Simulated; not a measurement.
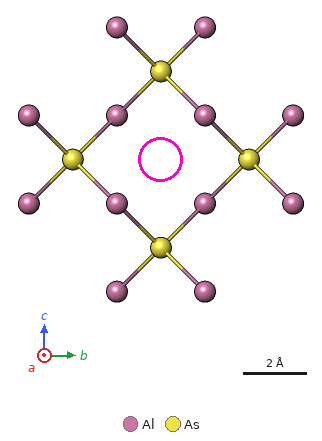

Perfect AlAs. The picture is a ball-and-stick view of the atoms within 6.0 Å of one point, in a slice 4.2 Å thick across the line of sight, seen along the a axis.

The calculation used DFT, PBEsol, PAW, plane waves. Settings: plane-wave cutoff 420 eV; k-point mesh 1 × 1 × 1; mesh shifted by (0.25, 0.25, 0.25); collinear spin. Fermi-Dirac smearing of 0.01 eV. The axes drawn are those of the host's conventional cell.

An extra nitrogen atom is put between the host's atoms (an interstitial) at the ringed place, in charge state 0. The supercell has 64 sites, and the atoms are relaxed at the host's cell.

Question: Predict the relaxed surroundings of the defect.

Answer: The N atom starts with 4 Al at 2.45 to 2.46 Å, 6 As at 2.83 to 2.84 Å around its place and ends with 4 Al at 1.88 to 1.92 Å. Of the host's atoms, an aluminium atom moves furthest from its site, by 0.59 Å. The cell's net moment is 1.00 μB.

The relaxed defect, seen from the same direction:

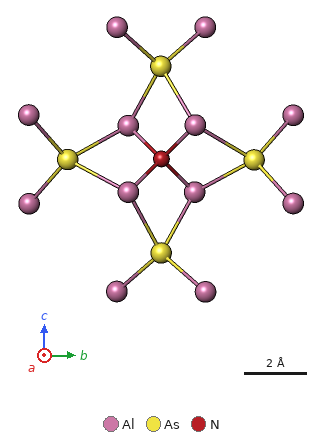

Run time: the PBEsol relaxation behind this (65 atoms in its input) needed 50 s of wall time on one NVIDIA H100 GPU, with 4 threads of AMD EPYC 7R13. The machine was shared, so the time is rough. The program was a development build.
